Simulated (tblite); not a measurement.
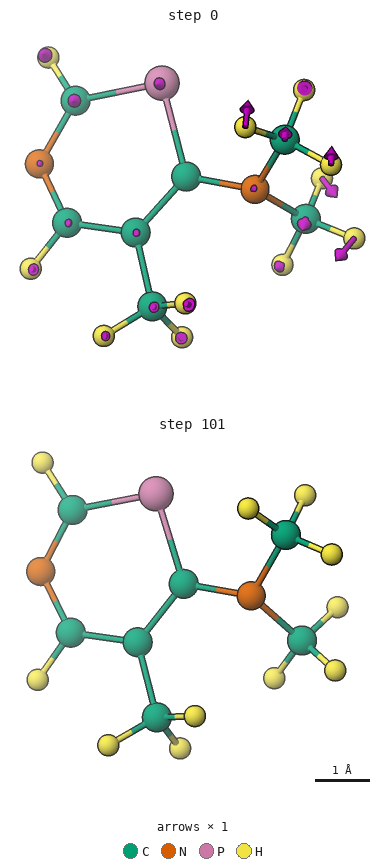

The structure of C$_{7}$H$_{11}$N$_{2}$P before (top) and after (bottom) a relaxation, at one scale. The purple arrows give the displacements, at their true length.

The picture is a ball-and-stick view, seen at a tilt.

The calculation used GFN2-xTB geometry optimisation, gas phase (tblite). 

Describe what moved and what it gained.

Answer. Over 101 geometry steps the energy falls by 51.4 kJ/mol. The atom that moves furthest after the best rigid fit is an H atom (0.78 Å). By element the largest moves are H 0.78 Å, C 0.42 Å, P 0.30 Å, N 0.12 Å. Among the contacts that change: C–P 1.867 → 1.771 Å, C–P 1.821 → 1.738 Å, C–N 1.352 → 1.309 Å, C–C 1.417 → 1.389 Å. Bond angles that change, for instance: C–N–C 116.2° → 111.9°, C–N–C 114.8° → 118.8°, P–C–H 119.2° → 116.1°. Among other motions, torsion angles change about C–N by about 25°, C–N by about 25°.
